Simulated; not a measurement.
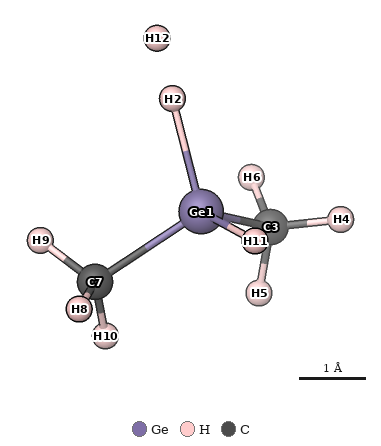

The input geometry (ball-and-stick view, seen at a tilt; atoms are numbered from 1 in the order of the input). Sticks mark near contacts. Bond lengths as drawn: C–Ge 1.96 Å, C–H 1.11 Å and Ge–H 1.55 to 1.80 Å.

C₂H₉Ge: geometry relaxation

The run: geometry relaxation of C₂H₉Ge, multiplicity 2. Method and program: UKS BLYP-D4/def2-SVP.

The input holds or restrains some coordinates. It belongs to a series of runs on one base structure; here: pulled along the bonds that form and break, towards end B. Figures and captions count atoms from 1; the log counts them from 0 in places.

Input:
```yaml
crystal:
  periodic: [false, false, false]
  atoms:
    - { symbol: Ge, position_ang: [0.0, 0.0, 0.0] }
    - { symbol: H, position_ang: [0.0, 0.0, 1.8] }
    - { symbol: C, position_ang: [1.8483, 0.0, -0.6527] }
    - { symbol: H, position_ang: [2.196, -1.0463, -0.7809] }
    - { symbol: H, position_ang: [1.8968, 0.5276, -1.6281] }
    - { symbol: H, position_ang: [2.5002, 0.5187, 0.0808] }
    - { symbol: C, position_ang: [-0.9232, 1.5994, -0.6527] }
    - { symbol: H, position_ang: [-1.9758, 1.3458, -0.8971] }
    - { symbol: H, position_ang: [-0.9048, 2.384, 0.1322] }
    - { symbol: H, position_ang: [-0.4128, 1.976, -1.5636] }
    - { symbol: H, position_ang: [-0.73, -1.2648, -0.5162] }
    - { symbol: H, position_ang: [0.0, 0.0, 2.76] }
magnetization:
  spin_polarized: true
  initial_magnetization: 1
basis:
  gaussian: { orbitals: def2-SVP }
hamiltonian:
  xc: blyp
  dispersion: d4
relax:
  f_tol: 0.15
  max_steps: 25
  restrain:
    - { distance: [1, 11], at: 0.66, k: 30.0 }
    - { distance: [0, 1], at: 2.75, k: 30.0 }
```

Command:
```bash
dft run input.yaml --threads 4 --pin off --max-ram 5120MiB --backend cpu --events-out ev --progress --plain --runs-dir out
```

Output:
```
The last accepted step is kept in [file] (removed where the run ends without a failure and the disk answers)
Engine: dft, aarch64-unknown-linux-gnu
Functional definition: BLYP
  parameter beta = 0.0042
  parameter a = 0.04918
  parameter b = 0.132
  parameter c = 0.2533
  parameter d = 0.349
  exchange = b88_x(beta = beta)
  correlation = lyp_c(a = a, b = b, c = c, d = d)
1189 factors; their error is unknown
mean field evaluation 1: about -58713.5000 eV, gradient 5.5e1 eV
mean field evaluation 2: about -58689.0839 eV, gradient 8.0e1 eV
mean field evaluation 4: about -58727.6299 eV, gradient 3.2e0 eV
mean field evaluation 8: about -58727.6953 eV, gradient 5.0e-2 eV
mean field evaluation 16: about -58727.6402 eV, gradient 7.1e-5 eV
mean field -58727.64015671 eV, -2158.2009687347 hartree, gradient 3.9e-6 eV, S^2 0.753452; 0 other end points of the search recorded, 0 dependent functions left out
the calculation of the forces begins
reference -58727.64052312 eV, -2158.2009822003 hartree; 27, 26 occupied and 78, 79 virtual orbitals, 1189 factors
relax step   1: F+E_penalty+E_count = -58728.07289047 eV  Δ(F+E_penalty+E_count) = +0.000e0 eV  max|allowed force component| = 1.355e0 eV/Å  E_restraint = 14.88750000 eV  max|allowed force component, restraints' pulls added| = 3.885e1 eV/Å  Δτ_max = 0.0000 Å  (31 SCF iters, accepted)
  distance H 1 - H 11 = 0.9600 Å
  distance Ge 0 - H 1 = 1.8000 Å
these checks for a lower state are left out or cut short: starts, cluster_reference, orbital_swaps, neighbouring_geometries, increment
1189 factors; their error is unknown
mean field -58727.71450061 eV, -2158.2037008227 hartree, gradient 1.4e-5 eV, S^2 0.751672; 0 other end points of the search recorded, 0 dependent functions left out
the calculation of the forces begins
reference -58727.71485087 eV, -2158.2037136948 hartree; 27, 26 occupied and 78, 79 virtual orbitals, 1189 factors
relax step   2: F+E_penalty+E_count = -58728.14173968 eV  Δ(F+E_penalty+E_count) = -6.885e-2 eV  max|allowed force component| = 1.790e0 eV/Å  E_restraint = 5.45831089 eV  max|allowed force component, restraints' pulls added| = 1.950e1 eV/Å  Δτ_max = 0.1949 Å  (34 SCF iters, accepted)
  distance H 1 - H 11 = 0.7516 Å
  distance Ge 0 - H 1 = 2.1538 Å
these checks for a lower state are left out or cut short: starts, cluster_reference, orbital_swaps, neighbouring_geometries, increment
1189 factors; their error is unknown
mean field evaluation 32: about -58727.4011 eV, gradient 3.7e-5 eV
mean field -58727.40110348 eV, -2158.1921836907 hartree, gradient 1.3e-5 eV, S^2 0.751694; 0 other end points of the search recorded, 0 dependent functions left out
the calculation of the forces begins
reference -58727.40144290 eV, -2158.1921961642 hartree; 27, 26 occupied and 78, 79 virtual orbitals, 1189 factors
relax step   3: F+E_penalty+E_count = -58727.81749231 eV  Δ(F+E_penalty+E_count) = +3.242e-1 eV  max|allowed force component| = 4.990e0 eV/Å  E_restraint = 0.68563522 eV  max|allowed force component, restraints' pulls added| = 4.708e0 eV/Å  Δτ_max = 0.1942 Å  (35 SCF iters, accepted)
  distance H 1 - H 11 = 0.6694 Å
  distance Ge 0 - H 1 = 2.5364 Å
these checks for a lower state are left out or cut short: starts, cluster_reference, orbital_swaps, neighbouring_geometries, increment
1189 factors; their error is unknown
mean field -58727.82425153 eV, -2158.2077340946 hartree, gradient 1.3e-5 eV, S^2 0.751567; 0 other end points of the search recorded, 0 dependent functions left out
the calculation of the forces begins
reference -58727.82459459 eV, -2158.2077467018 hartree; 27, 26 occupied and 78, 79 virtual orbitals, 1189 factors
relax step   4: F+E_penalty+E_count = -58728.22829831 eV  Δ(F+E_penalty+E_count) = -4.108e-1 eV  max|allowed force component| = 1.910e0 eV/Å  E_restraint = 0.08435657 eV  max|allowed force component, restraints' pulls added| = 1.278e0 eV/Å  Δτ_max = 0.1947 Å  (31 SCF iters, accepted)
  distance H 1 - H 11 = 0.7262 Å
  distance Ge 0 - H 1 = 2.7147 Å
these checks for a lower state are left out or cut short: starts, cluster_reference, orbital_swaps, neighbouring_geometries, increment
1189 factors; their error is unknown
mean field -58728.07799712 eV, -2158.2170590730 hartree, gradient 1.7e-5 eV, S^2 0.750956; 0 other end points of the search recorded, 0 dependent functions left out
the calculation of the forces begins
reference -58728.07834613 eV, -2158.2170718992 hartree; 27, 26 occupied and 78, 79 virtual orbitals, 1189 factors
relax step   5: F+E_penalty+E_count = -58728.47438511 eV  Δ(F+E_penalty+E_count) = -2.461e-1 eV  max|allowed force component| = 1.691e0 eV/Å  E_restraint = 0.07207538 eV  max|allowed force component, restraints' pulls added| = 5.296e-1 eV/Å  Δτ_max = 0.1933 Å  (32 SCF iters, accepted)
  distance H 1 - H 11 = 0.7293 Å
  distance Ge 0 - H 1 = 2.7492 Å
these checks for a lower state are left out or cut short: starts, cluster_reference, orbital_swaps, neighbouring_geometries, increment
1189 factors; their error is unknown
mean field -58728.10015691 eV, -2158.2178734303 hartree, gradient 1.6e-5 eV, S^2 0.750885; 0 other end points of the search recorded, 0 dependent functions left out
the calculation of the forces begins
reference -58728.10050712 eV, -2158.2178863005 hartree; 27, 26 occupied and 78, 79 virtual orbitals, 1189 factors
relax step   6: F+E_penalty+E_count = -58728.49690534 eV  Δ(F+E_penalty+E_count) = -2.252e-2 eV  max|allowed force component| = 1.787e0 eV/Å  E_restraint = 0.06667343 eV  max|allowed force component, restraints' pulls added| = 2.901e-1 eV/Å  Δτ_max = 0.1344 Å  (31 SCF iters, accepted)
  distance H 1 - H 11 = 0.7264 Å
  distance Ge 0 - H 1 = 2.7564 Å
these checks for a lower state are left out or cut short: starts, cluster_reference, orbital_swaps, neighbouring_geometries, increment
1189 factors; their error is unknown
mean field -58728.10326999 eV, -2158.2179878340 hartree, gradient 1.2e-5 eV, S^2 0.750898; 0 other end points of the search recorded, 0 dependent functions left out
the calculation of the forces begins
reference -58728.10361832 eV, -2158.2180006350 hartree; 27, 26 occupied and 78, 79 virtual orbitals, 1189 factors
relax step   7: F+E_penalty+E_count = -58728.50108490 eV  Δ(F+E_penalty+E_count) = -4.180e-3 eV  max|allowed force component| = 1.914e0 eV/Å  E_restraint = 0.06120809 eV  max|allowed force component, restraints' pulls added| = 5.316e-1 eV/Å  Δτ_max = 0.2000 Å  (31 SCF iters, accepted)
  distance H 1 - H 11 = 0.7237 Å
  distance Ge 0 - H 1 = 2.7552 Å
these checks for a lower state are left out or cut short: starts, cluster_reference, orbital_swaps, neighbouring_geometries, increment
1189 factors; their error is unknown
mean field evaluation 64: about -58728.1003 eV, gradient 3.1e0 eV
mean field -58728.12329246 eV, -2158.2187236464 hartree, gradient 1.8e-5 eV, S^2 0.750880; 0 other end points of the search recorded, 0 dependent functions left out
the calculation of the forces begins
reference -58728.12363834 eV, -2158.2187363569 hartree; 27, 26 occupied and 78, 79 virtual orbitals, 1189 factors
relax step   8: F+E_penalty+E_count = -58728.52263071 eV  Δ(F+E_penalty+E_count) = -2.155e-2 eV  max|allowed force component| = 1.888e0 eV/Å  E_restraint = 0.06158496 eV  max|allowed force component, restraints' pulls added| = 6.869e-2 eV/Å  Δτ_max = 0.1314 Å  (30 SCF iters, accepted)
  distance H 1 - H 11 = 0.7240 Å
  distance Ge 0 - H 1 = 2.7540 Å
```

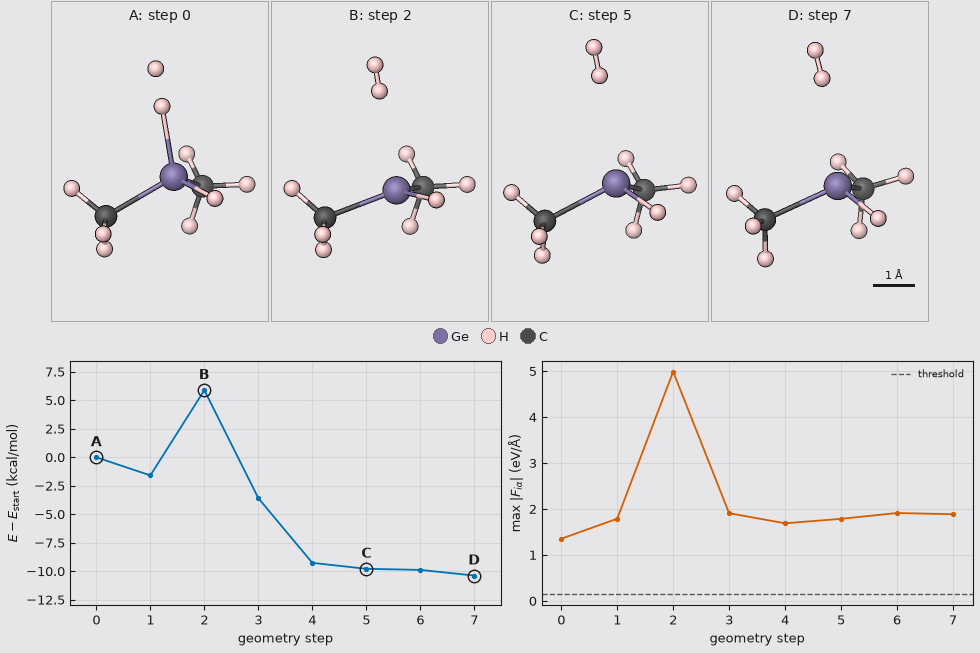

Frames of the restrained relaxation (ball-and-stick view, seen at a tilt) above the curves, on which the letters mark them (the first geometry is step 0 here and step 1 in the log).

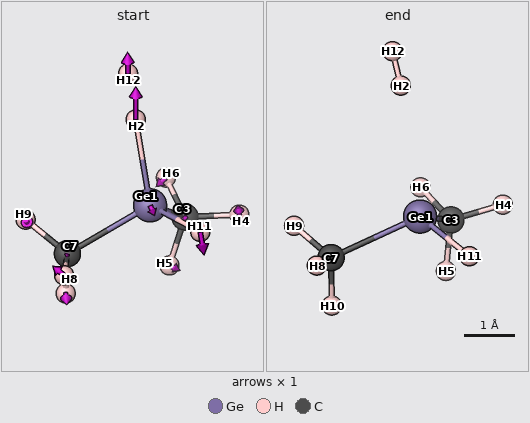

Before (left) and after (right) the restrained relaxation, at one scale (ball-and-stick view, seen at a tilt). The pink arrows give the displacements, at true length. Over 7 geometry steps the energy falls by 10.4 kcal/mol. The largest force component goes from 1.4 to 1.9 eV/Å. H2 moves most after the best rigid fit: 0.74 Å. By element the largest moves are H 0.74 Å, Ge 0.25 Å, C 0.09 Å. Distances before and after: Ge1–H2 1.800 → 2.754 Å, H2–H12 0.960 → 0.724 Å, Ge1–C3 1.960 → 2.000 Å, Ge1–H11 1.549 → 1.572 Å. New bonds form: H2–H12 (0.96 → 0.72 Å). (Atoms are counted from 1 in the order of the input.)

```
1189 factors; their error is unknown
mean field -58728.12329246 eV, -2158.2187236464 hartree, gradient 1.8e-5 eV, S^2 0.750880; 1 other end points of the search recorded, 0 dependent functions left out
the calculation of the forces begins
reference -58728.12363834 eV, -2158.2187363569 hartree; 27, 26 occupied and 78, 79 virtual orbitals, 1189 factors
Total energy: -58728.52297658 eV, -2158.2334117668 hartree
Atom 0 at    -0.043731    -0.083332    -0.229249 Å, force    -0.027840    -0.048939    -0.114316 eV/Å
Atom 1 at    -0.094496    -0.147601     2.523534 Å, force    -0.087528    -0.176147    -1.765644 eV/Å
Atom 2 at     1.891951     0.004607    -0.725816 Å, force     0.008574     0.068688     0.023252 eV/Å
Atom 3 at     2.383181    -0.979037    -0.605843 Å, force    -0.014007    -0.026192     0.008248 eV/Å
Atom 4 at     1.974285     0.323333    -1.786247 Å, force     0.007360    -0.010085    -0.009858 eV/Å
Atom 5 at     2.415649     0.746519    -0.092667 Å, force     0.020451     0.007900    -0.007368 eV/Å
Atom 6 at    -0.941992     1.632229    -0.730945 Å, force     0.053421     0.047233     0.035275 eV/Å
Atom 7 at    -2.042280     1.545864    -0.658390 Å, force    -0.014051    -0.028888     0.002511 eV/Å
Atom 8 at    -0.603644     2.448818    -0.064320 Å, force     0.000845     0.024293    -0.011977 eV/Å
Atom 9 at    -0.665268     1.890395    -1.774802 Å, force    -0.016277    -0.001143    -0.009639 eV/Å
Atom 10 at    -0.719678    -1.264763    -1.016691 Å, force    -0.021942    -0.040265    -0.038302 eV/Å
Atom 11 at    -0.059277    -0.076632     3.243136 Å, force     0.090995     0.183546     1.887818 eV/Å
Dipole moment:     0.081500     0.141145    -0.081928 e Å
```

Trajectory as extended XYZ (Å, eV, eV/Å), 8 frames, from step=1 to step=8:
```
12
Properties=species:S:1:pos:R:3:forces:R:3 step=1 energy=-58728.07289
Ge    0.0000    0.0000    0.0000   -0.1093  -0.2496  -0.4923
H     0.0000    0.0000    1.8000   -0.0267  -0.0530   1.3547
C     1.8483    0.0000   -0.6527    0.4499  -0.1160   0.0025
H     2.1960   -1.0463   -0.7809    0.0897   0.1402   0.0131
H     1.8968    0.5276   -1.6281    0.0601  -0.0300   0.0449
H     2.5002    0.5187    0.0808    0.0704  -0.0432  -0.1548
C    -0.9232    1.5994   -0.6527   -0.3310   0.3631  -0.0222
H    -1.9758    1.3458   -0.8971    0.0694   0.1471   0.0324
H    -0.9048    2.3840    0.1322   -0.0674   0.0521  -0.1651
H    -0.4128    1.9760   -1.5636   -0.0657   0.0376   0.0485
H    -0.7300   -1.2648   -0.5162   -0.1582  -0.2848  -0.0816
H     0.0000    0.0000    2.7600    0.0188   0.0365  -0.5800
12
Properties=species:S:1:pos:R:3:forces:R:3 step=2 energy=-58728.14174
Ge   -0.0017   -0.0034   -0.1589   -0.1506  -0.3039   1.0755
H    -0.0003   -0.0006    1.9949   -0.0172  -0.0330  -1.1390
C     1.8588   -0.0008   -0.6586    0.5833  -0.0784  -0.3800
H     2.1981   -1.0464   -0.7813    0.1655   0.0543  -0.0458
H     1.8995    0.5278   -1.6294    0.3735   0.0125  -0.1337
H     2.5007    0.5188    0.0803   -0.0328  -0.0064  -0.0689
C    -0.9291    1.6083   -0.6587   -0.3622   0.4839  -0.3955
H    -1.9770    1.3477   -0.8975   -0.0566   0.1953  -0.0439
H    -0.9050    2.3846    0.1317    0.0156  -0.0278  -0.0680
H    -0.4139    1.9784   -1.5648   -0.1698   0.3167  -0.1230
H    -0.7355   -1.2744   -0.5225   -0.3707  -0.6548  -0.4671
H     0.0002    0.0004    2.7465    0.0219   0.0417   1.7895
12
Properties=species:S:1:pos:R:3:forces:R:3 step=3 energy=-58727.81749
Ge   -0.0091   -0.0171   -0.3472   -0.2415  -0.4208   1.7405
H     0.0003    0.0006    2.1891   -0.0179  -0.0318  -4.6807
C     1.8773   -0.0022   -0.6805    0.4904  -0.0230  -0.3887
H     2.2090   -1.0479   -0.7870    0.2530  -0.0279  -0.1252
H     1.9271    0.5299   -1.6437    0.6428   0.0383  -0.2731
H     2.4941    0.5189    0.0789   -0.1498  -0.0033  -0.0239
C    -0.9396    1.6238   -0.6807   -0.2636   0.4108  -0.3848
H    -1.9853    1.3584   -0.9039   -0.1838   0.2509  -0.1388
H    -0.9012    2.3785    0.1305    0.0800  -0.1365  -0.0198
H    -0.4251    2.0023   -1.5783   -0.2668   0.5464  -0.2592
H    -0.7537   -1.3066   -0.5540   -0.3660  -0.6451  -0.4366
H     0.0009    0.0017    2.8585    0.0232   0.0420   4.9904
12
Properties=species:S:1:pos:R:3:forces:R:3 step=4 energy=-58728.22830
Ge   -0.0286   -0.0509   -0.3871   -0.0470  -0.0960   1.3831
H    -0.0001    0.0001    2.3269   -0.0236  -0.0432  -1.7660
C     1.8906   -0.0094   -0.7227    0.2456  -0.0176  -0.3623
H     2.2510   -1.0483   -0.8145    0.1827  -0.0329  -0.0715
H     2.0242    0.5275   -1.6819    0.3316  -0.0258  -0.0698
H     2.4640    0.5107    0.0724   -0.1542  -0.0232  -0.0447
C    -0.9525    1.6318   -0.7220   -0.1484   0.2089  -0.3464
H    -2.0110    1.4021   -0.9328   -0.1317   0.1715  -0.0765
H    -0.8915    2.3480    0.1237    0.0616  -0.1484  -0.0456
H    -0.4733    2.0786   -1.6143   -0.1755   0.2523  -0.0780
H    -0.7826   -1.3584   -0.6190   -0.1673  -0.2938  -0.4325
H     0.0047    0.0087    3.0530    0.0262   0.0481   1.9101
12
Properties=species:S:1:pos:R:3:forces:R:3 step=5 energy=-58728.47439
Ge   -0.0231   -0.0421   -0.2363   -0.0911  -0.1736  -0.0015
H    -0.0256   -0.0458    2.5130   -0.0596  -0.1146  -1.5660
C     1.8976   -0.0229   -0.7727    0.1204   0.0388   0.0182
H     2.2880   -1.0533   -0.8720   -0.0151  -0.0314   0.0236
H     2.0696    0.5198   -1.7262   -0.1023  -0.0044   0.0056
H     2.4679    0.4920    0.0251    0.0822   0.0076  -0.0417
C    -0.9678    1.6314   -0.7715   -0.0354   0.1289   0.0127
H    -2.0352    1.4347   -0.9872   -0.0132  -0.0397   0.0257
H    -0.9076    2.3445    0.0740   -0.0336   0.0727  -0.0412
H    -0.5037    2.1087   -1.6596    0.0447  -0.0765   0.0012
H    -0.7671   -1.3334   -0.7449    0.0397   0.0704  -0.1270
H     0.0017    0.0067    3.2399    0.0634   0.1219   1.6905
12
Properties=species:S:1:pos:R:3:forces:R:3 step=6 energy=-58728.49690
Ge   -0.0219   -0.0416   -0.1696   -0.0975  -0.1633  -0.4814
H    -0.0473   -0.0796    2.5864   -0.0371  -0.0732  -1.6676
C     1.8940   -0.0121   -0.7652    0.1925   0.1417   0.1021
H     2.2954   -1.0433   -0.8218   -0.0253   0.0258   0.0149
H     1.9912    0.4702   -1.7665   -0.1043  -0.0774   0.1451
H     2.5103    0.5658   -0.0405   -0.0617  -0.0734  -0.1332
C    -0.9561    1.6332   -0.7638    0.0132   0.2275   0.1096
H    -2.0326    1.4348   -0.9362    0.0387  -0.0170   0.0277
H    -0.8646    2.4207    0.0170   -0.0168  -0.0741  -0.1343
H    -0.5045    2.0240   -1.7051   -0.0195  -0.1238   0.1220
H    -0.7369   -1.2815   -0.8651    0.0789   0.1307   0.1076
H    -0.0325   -0.0504    3.3120    0.0389   0.0766   1.7874
12
Properties=species:S:1:pos:R:3:forces:R:3 step=7 energy=-58728.50109
Ge   -0.0349   -0.0657   -0.2331    0.2039   0.3843   0.3752
H    -0.0792   -0.1297    2.5210   -0.0809  -0.1486  -1.7889
C     1.9064   -0.0027   -0.7266   -0.1125  -0.1272  -0.0698
H     2.3489   -1.0170   -0.6576   -0.0214   0.0571  -0.0329
H     1.9651    0.3534   -1.7746    0.1021  -0.0106  -0.0753
H     2.4877    0.6834   -0.0857   -0.0372   0.0775   0.0748
C    -0.9547    1.6470   -0.7287   -0.0471  -0.1738  -0.0719
H    -2.0521    1.4906   -0.7451    0.0563   0.0145  -0.0471
H    -0.7287    2.4751   -0.0338    0.1004  -0.0023   0.0832
H    -0.6030    1.9276   -1.7419   -0.0713   0.0764  -0.0700
H    -0.7136   -1.2509   -0.9537   -0.1765  -0.3022  -0.2911
H    -0.0471   -0.0708    3.2416    0.0842   0.1550   1.9140
12
Properties=species:S:1:pos:R:3:forces:R:3 step=8 energy=-58728.52263
Ge   -0.0437   -0.0833   -0.2292   -0.0278  -0.0489  -0.1143
H    -0.0945   -0.1476    2.5235   -0.0875  -0.1761  -1.7656
C     1.8920    0.0046   -0.7258    0.0086   0.0687   0.0233
H     2.3832   -0.9790   -0.6058   -0.0140  -0.0262   0.0082
H     1.9743    0.3233   -1.7862    0.0074  -0.0101  -0.0099
H     2.4156    0.7465   -0.0927    0.0205   0.0079  -0.0074
C    -0.9420    1.6322   -0.7309    0.0534   0.0472   0.0353
H    -2.0423    1.5459   -0.6584   -0.0141  -0.0289   0.0025
H    -0.6036    2.4488   -0.0643    0.0008   0.0243  -0.0120
H    -0.6653    1.8904   -1.7748   -0.0163  -0.0011  -0.0096
H    -0.7197   -1.2648   -1.0167   -0.0219  -0.0403  -0.0383
H    -0.0593   -0.0766    3.2431    0.0910   0.1835   1.8878
```

Summary:

```json
{"quantity": "outcome", "value": "converged under the restraints of the input"}
{"quantity": "total energy", "value": "−58728.5230 eV"}
{"quantity": "mean-field energy", "value": "−58728.1236 eV"}
{"quantity": "⟨S²⟩", "value": "0.751"}
{"quantity": "largest force (length of the vector) at the end, held atoms and coordinates included", "value": "1.899 eV/Å"}
{"quantity": "hardware", "value": "4 threads of Arm Neoverse N1, 98 GiB of memory available, shared host"}
{"quantity": "wall time", "value": "23 s (CPU time 84 s)"}
{"quantity": "peak memory", "value": "0.17 GiB"}
```
